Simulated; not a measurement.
**Single-point calculation, with input and output: CH4BOSb**

The run: single-point calculation of CH4BOSb. Method and program: UKS r2SCAN0/def2-TZVPPP.

The geometry comes from this level: PBE0-D4/def2-TZVP.

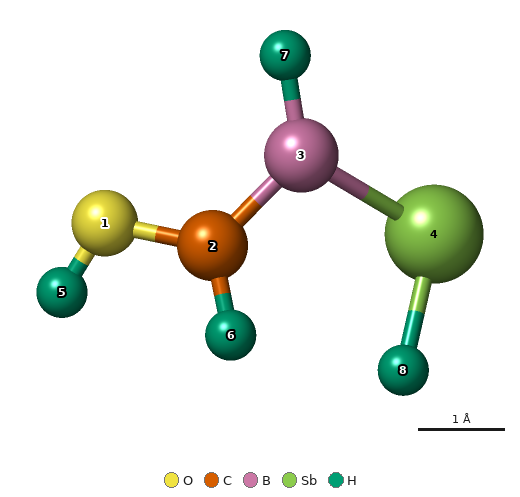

Figure 1. The structure as given in the input (ball-and-stick view, seen on its broad side; atoms are numbered from 1 in the order of the input). Sticks mark near contacts.

**The input**
```yaml
crystal:
  periodic: [false, false, false]
  atoms:
    - {symbol: O, position_ang: [-0.333901, 1.492649, -0.878542]}
    - {symbol: C, position_ang: [-0.151544, 0.519836, 0.014360]}
    - {symbol: B, position_ang: [1.153119, -0.181731, 0.176251]}
    - {symbol: Sb, position_ang: [0.506300, -2.197865, 0.206800]}
    - {symbol: H, position_ang: [-1.262208, 1.746139, -0.926715]}
    - {symbol: H, position_ang: [-1.038339, 0.261611, 0.592897]}
    - {symbol: H, position_ang: [2.209193, 0.191781, -0.226430]}
    - {symbol: H, position_ang: [-0.990519, -1.889622, 0.985579]}
basis:
  gaussian: {orbitals: def2-TZVPPP}
magnetization: {spin_polarized: true, initial_magnetization: 0}
hamiltonian: {xc: {name: r2SCAN0}}
output: {forces: true}
```

Launched with:
```bash
dft run in.yaml --threads 2 --pin off --events-out ev --progress --plain --max-ram 4352MiB
```

**What the program printed**
```
Error: [file] can't be read: No such file or directory (os error 2)
```

**What the run reported**

```csv
quantity,value
outcome,refused by the program
hardware,"2 threads of Arm Neoverse V2, 23 GiB of memory available, shared host"
```

**Diagnosis**

This input holds a deliberate fault: basis. The program refused the input: “[file] can't be read: No such file or directory (os error 2)”

Timing: the run behind this (8 atoms in its input) lasted 0.05 s of wall time on 2 threads of Arm Neoverse V2. The machine was shared, so the time is rough. The program was a development build.
